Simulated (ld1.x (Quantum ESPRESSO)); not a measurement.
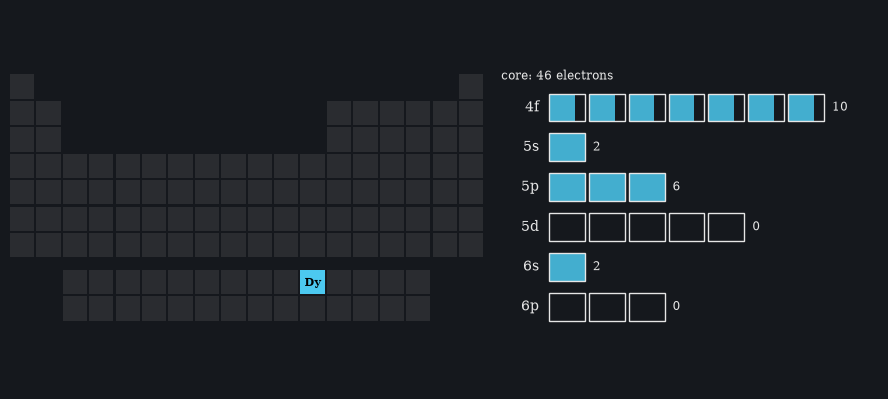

**Figure 1.** Left, the place of dysprosium in the periodic table; right, the valence shells of the reference configuration: a box for each of the 2l + 1 orbitals, shaded by the share of the shell that is filled, with the electron count at the right.

**Run report: Dy, pseudopotential generation**

System: dysprosium (Dy, Z = 66), core [Kr] 4d10, reference valence 4f10 5s2 5p6 5d0 6s2 6p0, valence charge 20.
Method: ultrasoft potential, PBE, scalar-relativistic, made with ld1.x (Quantum ESPRESSO) 7.5.

**Input**
```
 &input
   title='Dy', zed=66., rel=1, dft='PBE', iswitch=3,
   config='[Xe] 4f10 5d0 6s2 6p0',
   nld=4, rlderiv=3.35, eminld=-6.0, emaxld=5.0, deld=0.02
 /
 &inputp
   pseudotype=3, tm=.true., lloc=-1, rcloc=1.45,
   nlcc=.true., new_core_ps=.true.,
   which_augfun='PSQ', rmatch_augfun_nc=.true.,
   file_pseudopw='Dy.UPF', file_wfcaegen='ae.wfc', file_wfcncgen='nc.wfc', file_beta='beta', file_chi='chi', file_wfcusgen='us.wfc'
 /
8
5S  1  0   2.00   0.00  2.05  2.70  0.0
6S  2  0   2.00   0.00  2.05  2.70  0.0
5P  2  1   6.00   0.00  2.05  2.35  0.0
6P  3  1   0.00   0.00  2.05  2.35  0.0
5D  3  2   0.00   0.00  2.55  3.10  0.0
5D  3  2   0.00  -0.18  2.55  3.10  0.0
4F  4  3  10.00   0.00  1.00  1.15  0.0
4F  4  3   0.00   1.55  1.00  1.15  0.0
 &test
   configts(1)='4f10 5s2 5p6 5d0 6s2 6p0'
 /
```

**Input of the test run**
```
 &input
   title='Dy', zed=66., rel=1, dft='PBE', iswitch=2,
   config='[Xe] 4f10 5d0 6s2 6p0'
 /
 &test
   file_pseudo='Dy.UPF', nconf=8,
   configts(1)='4f10 5s2 5p6 5d0 6s2 6p0',
   configts(2)='4f10 5s2 5p6 5d0 6s1 6p0',
   configts(3)='4f10 5s2 5p6 5d0 6s0 6p0',
   configts(4)='4f9 5s2 5p6 5d0 6s0 6p0',
   configts(5)='4f10 5s2 5p6 5d0 6s0 6p2',
   configts(6)='4f9 5s2 5p6 5d0 6s2 6p0',
   configts(7)='4f10 5s2 5p6 5d0 6s1 6p1',
   configts(8)='4f8 5s2 5p6 5d0 6s0 6p0'
 /
```

Hardware: 1 CPU thread, shared host.

Command:
```bash
ld1.x < Dy.in > Dy.out
```

**Output**
```
     Program LD1 v.7.5
     --------------------------- All-electron run ----------------------------

     Dy
     scalar relativistic calculation

     atomic number is 66.00
     dft =PBE   lsd =0 sic =0 latt =0  beta=0.20 tr2=1.0E-14
     Exchange-correlation= PBE
                           (   1   4   3   4   0   0   0)
     mesh =1265 r(mesh) = 100.51885 a.u. xmin = -7.00 dx = 0.01250
     1 Ry =  13.60569312 eV, c = 137.03599908

     n l     nl                  e(Ry)          e(Ha)          e(eV)
     1 0     1S 1( 2.00)     -3944.1473     -1972.0737    -53662.8578
     2 0     2S 1( 2.00)      -656.7874      -328.3937     -8936.0482
     2 1     2P 1( 6.00)      -582.7096      -291.3548     -7928.1676
     3 0     3S 1( 2.00)      -146.1942       -73.0971     -1989.0740
     3 1     3P 1( 6.00)      -123.4577       -61.7288     -1679.7271
     4 0     4S 1( 2.00)       -28.9153       -14.4576      -393.4120
     4 1     4P 1( 6.00)       -21.4321       -10.7160      -291.5981
     3 2     3D 1(10.00)       -94.2416       -47.1208     -1282.2229
     5 0     5S 1( 2.00)        -3.5954        -1.7977       -48.9178
     5 1     5P 1( 6.00)        -1.8631        -0.9315       -25.3485
     4 2     4D 1(10.00)       -11.2462        -5.6231      -153.0128
     4 3     4F 1(10.00)        -0.2284        -0.1142        -3.1081
     5 2     5D 1( 0.00)        -0.0860        -0.0430        -1.1706
     6 0     6S 1( 2.00)        -0.2753        -0.1377        -3.7460
     6 1     6P 1( 0.00)        -0.0852        -0.0426        -1.1592

     final scf error:  4.5E-15 reached in  29 iterations

     Etot =  -24314.518395 Ry,  -12157.259197 Ha, -330815.875713 eV

     Ekin =   26234.785417 Ry,   13117.392708 Ha,  356942.439526 eV
     Encl =  -59505.737388 Ry,  -29752.868694 Ha, -809616.801953 eV
     Eh   =    9482.429443 Ry,    4741.214722 Ha,  129015.025066 eV
     Exc  =    -525.995867 Ry,    -262.997934 Ha,   -7156.538353 eV

     normalization and overlap integrals

     s(1S/1S) =  1.000000  <r> =   0.0211  <r2> =    0.0006  r(max) =   0.0134
     s(2S/2S) =  1.000000  <r> =   0.0898  <r2> =    0.0095  r(max) =   0.0760
     s(2P/2P) =  1.000000  <r> =   0.0795  <r2> =    0.0077  r(max) =   0.0614
     s(3S/3S) =  1.000000  <r> =   0.2345  <r2> =    0.0628  r(max) =   0.2145
     s(3P/3P) =  1.000000  <r> =   0.2334  <r2> =    0.0631  r(max) =   0.2118
     s(4S/4S) =  1.000000  <r> =   0.5299  <r2> =    0.3169  r(max) =   0.4955
     s(4P/4P) =  1.000000  <r> =   0.5616  <r2> =    0.3588  r(max) =   0.5145
     s(3D/3D) =  1.000000  <r> =   0.2121  <r2> =    0.0528  r(max) =   0.1734
     s(5S/5S) =  1.000000  <r> =   1.3013  <r2> =    1.9082  r(max) =   1.1593
     s(5P/5P) =  1.000000  <r> =   1.5468  <r2> =    2.7304  r(max) =   1.3302
     s(4D/4D) =  1.000000  <r> =   0.6098  <r2> =    0.4317  r(max) =   0.5341
     s(4F/4F) =  1.000000  <r> =   0.8818  <r2> =    1.0934  r(max) =   0.5408
     s(5D/5D) =  1.000000  <r> =   3.5232  <r2> =   16.1394  r(max) =   2.1124
     s(6S/6S) =  1.000000  <r> =   4.1141  <r2> =   19.3101  r(max) =   3.4828
     s(6P/6P) =  1.000000  <r> =   5.9474  <r2> =   40.9488  r(max) =   4.8203

     ------------------------ End of All-electron run ------------------------

     --------------------- Generating US pseudopotential ---------------------

      Generating local potential from pseudized AE potential:
      Matching radius rcloc =   1.4500

      Local pseudo, rcloc= 1.434 Estimated cut-off energy=    12.14 Ry

      Computing core charge for nlcc:

       r > 0.75 : true rho core
      Core charge pseudized with two Bessel functions
      Integrated core pseudo-charge :  27.09
      Wfc-us  5S rcutus= 2.679  Estimated cut-off energy=     8.13 Ry
      Wfc-us  6S rcutus= 2.679  Estimated cut-off energy=    16.55 Ry
      Wfc-us  5P rcutus= 2.364  Estimated cut-off energy=    15.14 Ry
      Wfc-us  6P rcutus= 2.364  Estimated cut-off energy=    27.63 Ry
      Wfc-us  5D rcutus= 3.112  Estimated cut-off energy=    11.67 Ry
      Wfc-us  5D rcutus= 3.112  Estimated cut-off energy=    11.41 Ry
      Wfc-us  4F rcutus= 1.145  Estimated cut-off energy=   120.37 Ry
      Wfc-us  4F rcutus= 1.145  Estimated cut-off energy=   150.44 Ry

     Q pseudized with Bessel functions
     Expected ecutrho=     592.8085 due to l1=  3   l2=  3

     ------------------- End of pseudopotential generation -------------------

     --------------------------- All-electron run ----------------------------

     Dy
     scalar relativistic calculation

     atomic number is 66.00
     dft =PBE   lsd =0 sic =0 latt =0  beta=0.20 tr2=1.0E-14
     Exchange-correlation= PBE
                           (   1   4   3   4   0   0   0)
     mesh =1265 r(mesh) = 100.51885 a.u. xmin = -7.00 dx = 0.01250
     1 Ry =  13.60569312 eV, c = 137.03599908

     n l     nl                  e(Ry)          e(Ha)          e(eV)
     1 0     1S 1( 2.00)     -3944.1473     -1972.0737    -53662.8578
     2 0     2S 1( 2.00)      -656.7874      -328.3937     -8936.0482
     2 1     2P 1( 6.00)      -582.7096      -291.3548     -7928.1676
     3 0     3S 1( 2.00)      -146.1942       -73.0971     -1989.0740
     3 1     3P 1( 6.00)      -123.4577       -61.7288     -1679.7271
     4 0     4S 1( 2.00)       -28.9153       -14.4576      -393.4120
     4 1     4P 1( 6.00)       -21.4321       -10.7160      -291.5981
     3 2     3D 1(10.00)       -94.2416       -47.1208     -1282.2229
     5 0     5S 1( 2.00)        -3.5954        -1.7977       -48.9178
     5 1     5P 1( 6.00)        -1.8631        -0.9315       -25.3485
     4 2     4D 1(10.00)       -11.2462        -5.6231      -153.0128
     4 3     4F 1(10.00)        -0.2284        -0.1142        -3.1081
     5 2     5D 1( 0.00)        -0.0860        -0.0430        -1.1706
     6 0     6S 1( 2.00)        -0.2753        -0.1377        -3.7460
     6 1     6P 1( 0.00)        -0.0852        -0.0426        -1.1592

     final scf error:  4.5E-15 reached in  29 iterations

     Etot =  -24314.518395 Ry,  -12157.259197 Ha, -330815.875713 eV

     Ekin =   26234.785417 Ry,   13117.392708 Ha,  356942.439526 eV
     Encl =  -59505.737388 Ry,  -29752.868694 Ha, -809616.801953 eV
     Eh   =    9482.429443 Ry,    4741.214722 Ha,  129015.025066 eV
     Exc  =    -525.995867 Ry,    -262.997934 Ha,   -7156.538353 eV

     normalization and overlap integrals

     s(1S/1S) =  1.000000  <r> =   0.0211  <r2> =    0.0006  r(max) =   0.0134
     s(2S/2S) =  1.000000  <r> =   0.0898  <r2> =    0.0095  r(max) =   0.0760
     s(2P/2P) =  1.000000  <r> =   0.0795  <r2> =    0.0077  r(max) =   0.0614
     s(3S/3S) =  1.000000  <r> =   0.2345  <r2> =    0.0628  r(max) =   0.2145
     s(3P/3P) =  1.000000  <r> =   0.2334  <r2> =    0.0631  r(max) =   0.2118
     s(4S/4S) =  1.000000  <r> =   0.5299  <r2> =    0.3169  r(max) =   0.4955
     s(4P/4P) =  1.000000  <r> =   0.5616  <r2> =    0.3588  r(max) =   0.5145
     s(3D/3D) =  1.000000  <r> =   0.2121  <r2> =    0.0528  r(max) =   0.1734
     s(5S/5S) =  1.000000  <r> =   1.3013  <r2> =    1.9082  r(max) =   1.1593
     s(5P/5P) =  1.000000  <r> =   1.5468  <r2> =    2.7304  r(max) =   1.3302
     s(4D/4D) =  1.000000  <r> =   0.6098  <r2> =    0.4317  r(max) =   0.5341
     s(4F/4F) =  1.000000  <r> =   0.8818  <r2> =    1.0934  r(max) =   0.5408
     s(5D/5D) =  1.000000  <r> =   3.5232  <r2> =   16.1394  r(max) =   2.1124
     s(6S/6S) =  1.000000  <r> =   4.1141  <r2> =   19.3101  r(max) =   3.4828
     s(6P/6P) =  1.000000  <r> =   5.9474  <r2> =   40.9488  r(max) =   4.8203

     ------------------------ End of All-electron run ------------------------

     Computing logarithmic derivative in   3.33381
     Computing logarithmic derivative in   3.33381
     Computing the partial wave expansion
     R is outside the sphere for l=    0 j= 0.00
     R is outside the sphere for l=    0 j= 0.00
     R is outside the sphere for l=    1 j= 0.00
     R is outside the sphere for l=    1 j= 0.00
     R is outside the sphere for l=    2 j= 0.00
     R is outside the sphere for l=    2 j= 0.00
     R is outside the sphere for l=    3 j= 0.00
     R is outside the sphere for l=    3 j= 0.00

     ---------------------- Testing the pseudopotential ----------------------

     Dy
     scalar relativistic calculation

     atomic number is 66.00   valence charge is 20.00
     dft =PBE   lsd =0 sic =0 latt =0  beta=0.20 tr2=1.0E-14
     mesh =1265 r(mesh) = 100.51885 xmin = -7.00 dx = 0.01250

     n l     nl             e AE (Ry)        e PS (Ry)    De AE-PS (Ry)
     4 3     4F   1(10.00)       -0.22844       -0.22838       -0.00006
     1 0     5S   1( 2.00)       -3.59539       -3.59528       -0.00011
     2 1     5P   1( 6.00)       -1.86308       -1.86298       -0.00011
     3 2     5D   1( 0.00)       -0.08603       -0.08599       -0.00005
     2 0     6S   1( 2.00)       -0.27532       -0.27530       -0.00002
     3 1     6P   1( 0.00)       -0.08520       -0.08519       -0.00001

     eps = 1.1E-15  iter = 12

     Etot =  -24314.518395 Ry,  -12157.259197 Ha, -330815.875713 eV
     Etotps =  -411.394074 Ry,    -205.697037 Ha,   -5597.301527 eV

     Ekin =     116.362364 Ry,      58.181182 Ha,    1583.190620 eV
     Encl =    -732.753754 Ry,    -366.376877 Ha,   -9969.622713 eV
     Ehrt =     288.393215 Ry,     144.196607 Ha,    3923.789581 eV
     Ecxc =    -155.226420 Ry,     -77.613210 Ha,   -2111.963032 eV
     (Ecc =    -106.618395 Ry,     -53.309198 Ha,   -1450.617164 eV)
     Epseu=      71.830520 Ry,      35.915260 Ha,     977.304017 eV

     ---------------------- End of pseudopotential test ----------------------
```

**Output of the test run (extracts)**
```
     ---------------------- Testing the pseudopotential ----------------------

     Dy
     scalar relativistic calculation

     atomic number is 66.00   valence charge is 20.00
     dft =PBE   lsd =0 sic =0 latt =0  beta=0.20 tr2=1.0E-14
     mesh =1265 r(mesh) = 100.51885 xmin = -7.00 dx = 0.01250

     n l     nl             e AE (Ry)        e PS (Ry)    De AE-PS (Ry)
     4 3     4F   1(10.00)       -0.22844       -0.22838       -0.00006
     1 0     5S   1( 2.00)       -3.59539       -3.59528       -0.00011
     2 1     5P   1( 6.00)       -1.86308       -1.86298       -0.00011
     3 2     5D   1( 0.00)       -0.08603       -0.08599       -0.00005
     2 0     6S   1( 2.00)       -0.27532       -0.27530       -0.00002
     3 1     6P   1( 0.00)       -0.08520       -0.08519       -0.00001

     eps = 9.6E-16  iter = 12

     Etot =  -24314.518395 Ry,  -12157.259197 Ha, -330815.875713 eV
     Etotps =  -411.394074 Ry,    -205.697037 Ha,   -5597.301530 eV

     Ekin =     116.362364 Ry,      58.181182 Ha,    1583.190617 eV
     Encl =    -732.753754 Ry,    -366.376877 Ha,   -9969.622714 eV
     Ehrt =     288.393215 Ry,     144.196607 Ha,    3923.789582 eV
     Ecxc =    -155.226420 Ry,     -77.613210 Ha,   -2111.963032 eV
     (Ecc =    -106.618395 Ry,     -53.309198 Ha,   -1450.617164 eV)
     Epseu=      71.830520 Ry,      35.915260 Ha,     977.304017 eV

     ---------------------- End of pseudopotential test ----------------------
```

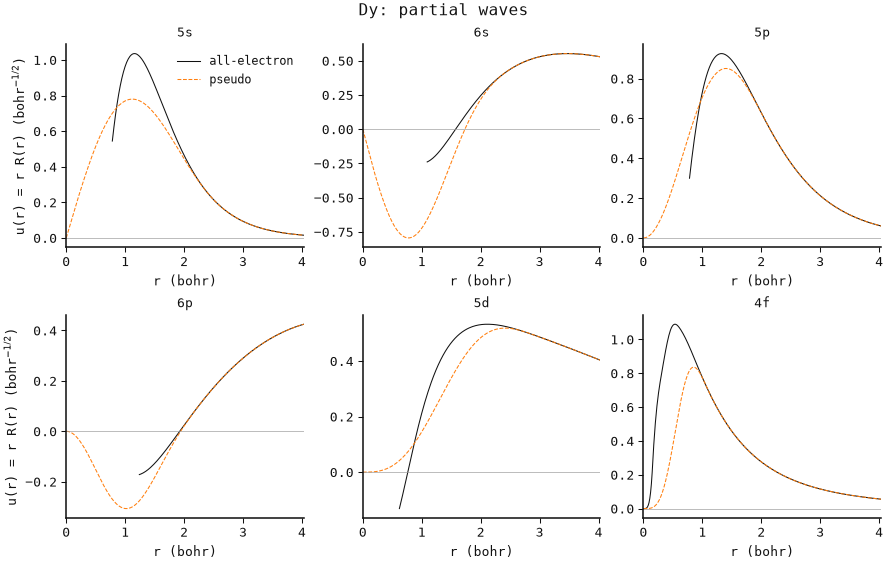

**Figure 2.** All-electron valence functions (solid) with their pseudo partners (dashed). The innermost oscillations of some all-electron curves aren't drawn. Reference configuration 4f10 5s2 5p6 5d0 6s2 6p0.

- Matching radii: 5s at 2.70 bohr; 6s at 2.70 bohr; 5p at 2.35 bohr; 6p at 2.35 bohr; 5d at 3.10 bohr; 4f at 1.15 bohr. The curves merge smoothly, so the plot gives these only roughly.
- Nodes of the pseudo-waves: 5s has no node; 6s has a node at about 1.7 bohr; 5p has no node; 6p has a node at about 1.9 bohr; 5d has no node; 4f has no node. A node in 6s and 6p is allowed, since a lower shell of the same l is also in the valence. The potential isn't sound: its overlap operator has a negative eigenvalue, -0.16. The s and p channels couldn't be tested for ghost states or cutoffs, since the overlap operator isn't positive definite there.

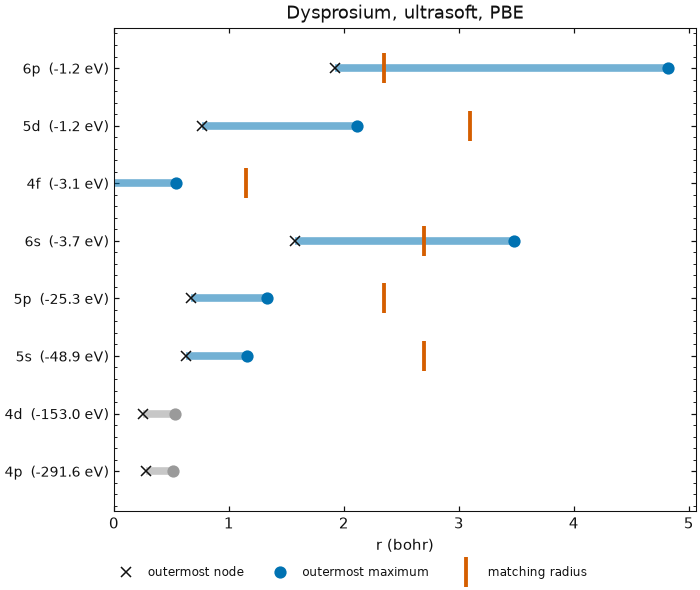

**Figure 3.** Outer shells of the all-electron reference atom: each bar runs from the outermost node (or the nucleus) to the outermost maximum of u(r); the tick is the radius chosen for the pseudo-wave. Shells without a tick have no pseudo-wave of their own. Levels, nodes and maxima are from ld1.x, scalar-relativistic.

- Radii against the shells: 5s: 2.70 bohr, outside the maximum; 5p: 2.35 bohr, outside the maximum; 6s: 2.70 bohr, between node and maximum; 4f: 1.15 bohr, outside the maximum; 5d: 3.10 bohr, outside the maximum; 6p: 2.35 bohr, between node and maximum.

**Results in brief**

- outcome: generated, but the overlap operator is not positive, so unusable
- configuration tests: test run stopped at test 1 of 7 (negative norm?)
- lowest eigenvalue of the overlap operator S in a Bessel basis (separate test): -0.16 (p channel); it is negative, so in a basis up to 400 Ry S is not positive definite
- density cutoff estimated by the generator: 593 Ry
- range over which the phases arctan(r u′/u) at the test radius agree within 0.05 rad (a looser test near the poles than one of phase shifts): p: up to about 3.0 Ry; d: up to about 1.6 Ry; f: over the whole range computed; s: not judged
- wall time: 2.2 s

**Notes**

The s and p channels couldn't be tested for ghost states or cutoffs, since the overlap operator isn't positive definite there.
